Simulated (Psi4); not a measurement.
Run report: GeH$_{2}$O$_{2}$, single-point calculation

GeH$_{2}$O$_{2}$, computed with TPSSh/def2-SVP, RKS, dispersion D3(BJ) (Psi4 1.11).

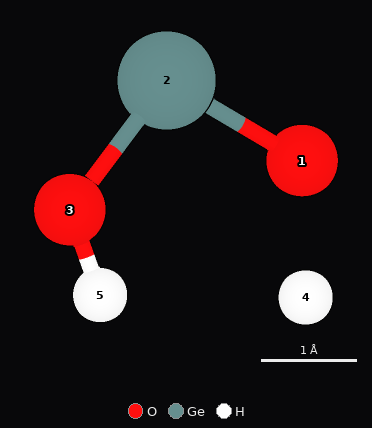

**Figure 1.** The input geometry (ball-and-stick view, seen at a tilt; atoms are numbered from 1 in the order of the input). Sticks mark near contacts. Bond lengths as drawn: Ge–O 1.79 Å and H–O 0.96 Å.

Summary:

```tsv
quantity	value
outcome	converged
total energy	−2228.204756 hartree
dispersion energy	−0.003474 hartree
basis functions	70
HOMO	−7.22 eV
LUMO	−2.51 eV
dipole moment	1.83 D
hardware	1 thread of Intel Xeon @ 2.50GHz (Skylake/Cascade Lake), 12 GiB of memory available, shared host
wall time	12 s
peak memory	0.69 GiB
```

Input (job.inp):
```
memory 1.6 GB

molecule system {
  0 1
  O
  Ge 1 R2
  O 2 R3 1 A3
  H 1 R4 2 A4 3 D4
  H 3 R5 2 A5 1 D5

  R2 = 1.789818
  R3 = 1.789862
  A3 = 102.36801
  R4 = 1.442
  A4 = 118.76235
  D4 = 0.08568
  R5 = 0.961335
  A5 = 118.76472
  D5 = -0.08234
  units angstrom
  symmetry c1
}

set {
  basis def2-SVP
}

e_tot, wfn = energy("tpssh-d3bj", return_wfn=True)
```

Run as:
```bash
psi4 -i job.inp -o job.out -n 1
```

Output:
```
Psi4 1.11 release

   => Loading Basis Set <=

    Name: DEF2-SVP
    Role: ORBITAL
    Keyword: BASIS

   => TPSSH-D3(BJ): Empirical Dispersion <=

        s6 =       1.000000
        s8 =       2.238200
        a1 =       0.452900
        a2 =       4.655000

         ---------------------------------------------------------
                                   SCF
                              RKS Reference
                        1 Threads,   1525 MiB Core
         ---------------------------------------------------------

  ==> Geometry <==

    Molecular point group: c1
    Full point group: C1

    Geometry (in Angstrom), charge = 0, multiplicity = 1:

       Center              X                  Y                   Z               Mass
    ------------   -----------------  -----------------  -----------------  -----------------
         O            0.000028960841     0.293139623930    -1.555005957117    15.994914619570
         GE           0.000028960841     0.293139623930     0.234812042883    73.921177761000
         O            0.000028960841    -1.455183293587     0.618182562260    15.994914619570
         H           -0.001861356918    -0.970949413897    -2.248864250390     1.007825032230
         H           -0.001182099729    -2.087554662118    -0.105882329734     1.007825032230

  Running in c1 symmetry.

  Rotational constants: A =      0.47012  B =      0.25913  C =      0.16705 [cm^-1]
  Rotational constants: A =  14093.94190  B =   7768.62687  C =   5008.12989 [MHz]
  Nuclear repulsion =  187.169289551617538

  Charge       = 0
  Multiplicity = 1
  Electrons    = 50
  Nalpha       = 25
  Nbeta        = 25

  ==> Algorithm <==

  SCF Algorithm Type is DF.
  DIIS enabled.
  MOM disabled.
  Fractional occupation disabled.
  Guess Type is SAD.
  Energy threshold   = 1.00e-06
  Density threshold  = 1.00e-06
  Integral threshold = 1.00e-12

  ==> Primary Basis <==

  Basis Set: DEF2-SVP
    Blend: DEF2-SVP
    Number of shells: 30
    Number of basis functions: 70
    Number of Cartesian functions: 75
    Spherical Harmonics?: true
    Max angular momentum: 2

  ==> DFT Potential <==

   => LibXC <=

    Version 7.1.2

   => Composite Functional: TPSSH-D3BJ2B <=

    TPSSh-d3bj2b Hyb-GGA Exchange-Correlation Functional

    Deriv               =              1
    GGA                 =           TRUE
    Meta                =           TRUE

    Exchange Hybrid     =           TRUE
    MP2 Hybrid          =          FALSE

   => Exchange Functionals <=

    0.9000   Tao, Perdew, Staroverov & Scuseria

   => Exact (HF) Exchange <=

    0.1000               HF

   => Correlation Functionals <=

    1.0000   Tao, Perdew, Staroverov & Scuseria

   => LibXC Density Thresholds  <==

    XC_HYB_MGGA_XC_TPSSH:  1.00E-15

   => Molecular Quadrature <=

    Radial Scheme          =       TREUTLER
    Pruning Scheme         =           NONE
    Nuclear Scheme         =       TREUTLER

    Blocking Scheme        =         OCTREE
    BS radius alpha        =              1
    Pruning alpha          =              1
    Radial Points          =             75
    Spherical Points       =            302
    Total Points           =         108717
    Total Blocks           =            873
    Max Points             =            256
    Max Functions          =             70
    Weights Tolerance      =       1.00E-15

   => Loading Basis Set <=

    Name: (DEF2-SVP AUX)
    Role: JKFIT
    Keyword: DF_BASIS_SCF

  ==> Integral Setup <==

  DFHelper Memory: AOs need 0.019 GiB; user supplied 0.688 GiB.
  SCF_SUBTYPE=INCORE selected. In-core MEM_DF algorithm will be used.
  Using in-core AOs.

  ==> MemDFJK: Density-Fitted J/K Matrices <==

    J tasked:                   Yes
    K tasked:                   Yes
    wK tasked:                   No
    Memory [MiB]:               704
    Algorithm:                 Core
    Schwarz Cutoff:           1E-12
    Mask sparsity (%):       0.4490
    Fitting Condition:        1E-10

   => Auxiliary Basis Set <=

  Basis Set: (DEF2-SVP AUX)
    Blend: DEF2-UNIVERSAL-JKFIT
    Number of shells: 122
    Number of basis functions: 456
    Number of Cartesian functions: 597
    Spherical Harmonics?: true
    Max angular momentum: 5

  Cached 100.0% of DFT collocation blocks in 0.429 [GiB].

  Minimum eigenvalue in the overlap matrix is 3.0624130247E-02.
  Reciprocal condition number of the overlap matrix is 7.6728352704E-03.
    Using symmetric orthogonalization.

  ==> Pre-Iterations <==

  SCF Guess: Superposition of Atomic Densities via on-the-fly atomic UHF (no occupation information).

   -------------------------
    Irrep   Nso     Nmo
   -------------------------
     A         70      70
   -------------------------
    Total      70      70
   -------------------------

  ==> Iterations <==

                           Total Energy        Delta E     RMS |[F,P]|

   @DF-RKS iter SAD: -2224.42821634808661   -2.22443e+03   0.00000e+00
   @DF-RKS iter   1: -2226.86973267526946   -2.44152e+00   3.41200e-02 DIIS/ADIIS
   @DF-RKS iter   2: -2224.25567438338567    2.61406e+00   6.69898e-02 DIIS/ADIIS
   @DF-RKS iter   3: -2228.14671330507826   -3.89104e+00   7.42298e-03 DIIS/ADIIS
   @DF-RKS iter   4: -2228.15754098952857   -1.08277e-02   4.69198e-03 DIIS/ADIIS
   @DF-RKS iter   5: -2228.20294269078749   -4.54017e-02   8.20882e-04 DIIS/ADIIS
   @DF-RKS iter   6: -2228.20449866363333   -1.55597e-03   3.56011e-04 DIIS/ADIIS
   @DF-RKS iter   7: -2228.20470266099073   -2.03997e-04   1.43059e-04 DIIS/ADIIS
   @DF-RKS iter   8: -2228.20475513487327   -5.24739e-05   1.33108e-05 DIIS
   @DF-RKS iter   9: -2228.20475568252141   -5.47648e-07   1.54092e-06 DIIS
   @DF-RKS iter  10: -2228.20475568599977   -3.47836e-09   2.95761e-07 DIIS
  Energy and wave function converged.

  ==> Post-Iterations <==

   Electrons on quadrature grid:
      Ntotal   =   50.0000309929 ; deviation = 3.099e-05

    Orbital Energies [Eh]
    ---------------------

    Doubly Occupied:

       1A   -398.434433     2A    -49.572811     3A    -44.079081
       4A    -44.077499     5A    -44.076370     6A    -19.086198
       7A    -19.061069     8A     -6.159213     9A     -4.330829
      10A     -4.327223    11A     -4.322547    12A     -1.166542
      13A     -1.164978    14A     -1.162825    15A     -1.159003
      16A     -1.156036    17A     -0.946531    18A     -0.884904
      19A     -0.518386    20A     -0.430985    21A     -0.369892
      22A     -0.321584    23A     -0.291016    24A     -0.285047
      25A     -0.265240

    Virtual:

      26A     -0.092073    27A     -0.064341    28A      0.027405
      29A      0.070298    30A      0.113083    31A      0.175080
      32A      0.339542    33A      0.368547    34A      0.378310
      35A      0.419947    36A      0.423996    37A      0.438044
      38A      0.484200    39A      0.535381    40A      0.635104
      41A      0.727552    42A      0.929291    43A      0.955406
      44A      1.005637    45A      1.062916    46A      1.139785
      47A      1.177133    48A      1.200304    49A      1.335102
      50A      1.448268    51A      1.461910    52A      1.562033
      53A      1.638950    54A      1.742449    55A      2.203200
      56A      2.303120    57A      2.339236    58A      2.360249
      59A      2.377824    60A      2.457626    61A      2.638148
      62A      2.685011    63A      2.696750    64A      2.706286
      65A      2.876847    66A      2.961358    67A      2.984984
      68A      3.073437    69A      3.176583    70A      3.724502

    Final Occupation by Irrep:
              A
    DOCC [    25 ]
    NA   [    25 ]
    NB   [    25 ]

  @DF-RKS Final Energy: -2228.20475568599977

   => Energetics <=

    Nuclear Repulsion Energy =            187.1692895516175383
    One-Electron Energy =               -3476.1489257679349976
    Two-Electron Energy =                1148.1502792149310608
    DFT Exchange-Correlation Energy =     -87.3719242744547131
    Empirical Dispersion Energy =          -0.0034744101584821
    VV10 Nonlocal Energy =                  0.0000000000000000
    Total Energy =                      -2228.2047556859997712

Computation Completed

Properties will be evaluated at   0.000000,   0.000000,   0.000000 [a0]

Properties computed using the SCF density matrix

 Multipole Moments:

 ------------------------------------------------------------------------------------
     Multipole            Electronic (a.u.)      Nuclear  (a.u.)        Total (a.u.)
 ------------------------------------------------------------------------------------

 L = 1.  Multiply by 2.5417464519 to convert [e a0] to [Debye]
 Dipole X            :          0.0013246           -0.0031244           -0.0017997
 Dipole Y            :          5.0113145           -5.6207739           -0.6094594
 Dipole Z            :          4.0300867           -4.4131688           -0.3830821
 Magnitude           :                                                    0.7198583

 ------------------------------------------------------------------------------------

	total time  =         11 seconds =       0.18 minutes

    Psi4 run time: 0:00:10.56
```

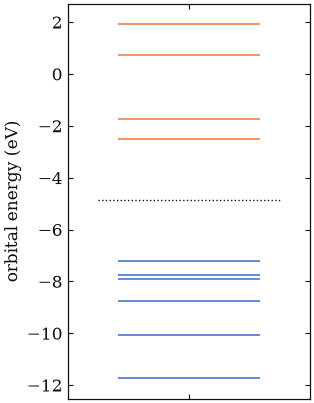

**Figure 2.** Orbital energies near the frontier; the dotted line parts filled from empty levels, and levels within 0.02 eV of each other stand side by side. Highest filled −7.22 eV, lowest empty −2.51 eV, 4.71 eV apart.
